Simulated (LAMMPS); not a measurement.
# How 94B₂O₃–6CaO (mol %) glass is made in a simulation

77 atoms are held at 3000 K as a melt and then, over the shaded 135 ps, cooled to 300 K at 20 K/ps at fixed volume, with Guillot and Sator's pair potential (2007) with the boron terms of Wang and co-workers (2018) in LAMMPS; after 10 ps more at zero pressure the cell has 2.08 g/cm³. Dots are single snapshots, and so few atoms make the temperature jump about.

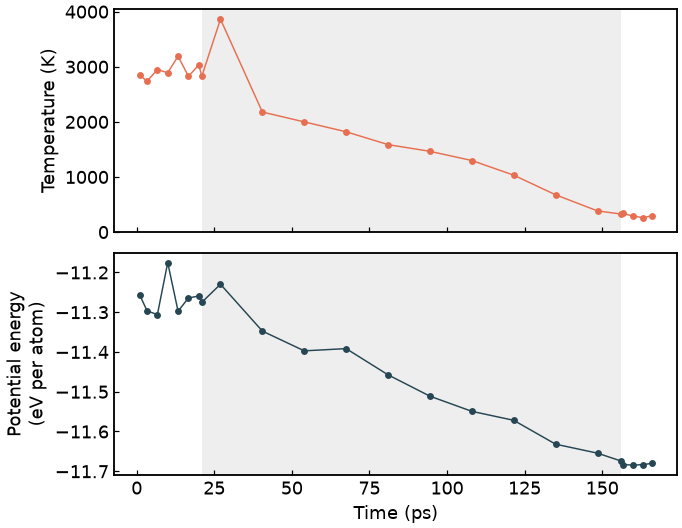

From the melt to the end the potential energy falls by 0.42 eV per atom. Atoms that swing about fixed places lose 3/2 k_B of it for each kelvin, 0.35 eV from the mean 2951 K of the melt to 281 K; the other 0.07 eV goes with the change of structure, and with the wider swings of a melt. 20 K/ps is 2 × 10¹³ K/s, many orders of magnitude faster than glass is made in practice.

Cost of the run (LAMMPS, preparing the cell, CaB30O46, 77 atoms): 64 s of wall time on 1 thread of AMD EPYC 7R13 (Zen 3), shared host.
